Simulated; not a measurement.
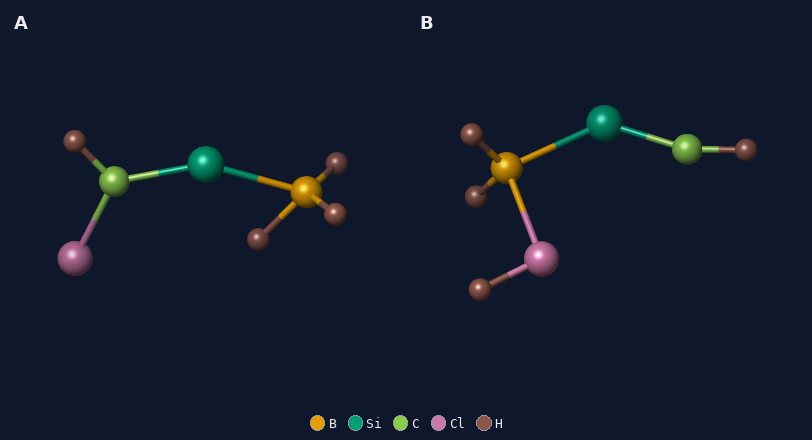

2 stationary structures of one formula. Geometries: PBE0-D4/def2-TZVP. Electronic energies: PBE-D4/def2-TZVPP, without zero-point energy. No frequency run is at hand to confirm each as a minimum. Each is one conformer, not always the lowest.

**Which structure is the most stable?**

A is lowest (Cs); B lies 1.519 eV above it (Cs).

Two timed runs behind this (PBE-D4/def2-TZVPP; inputs of 8 atoms) needed 2.7 s of wall time each, on 2 threads of Arm Neoverse V2. The hosts were shared, so the times are rough. The program was a development build.
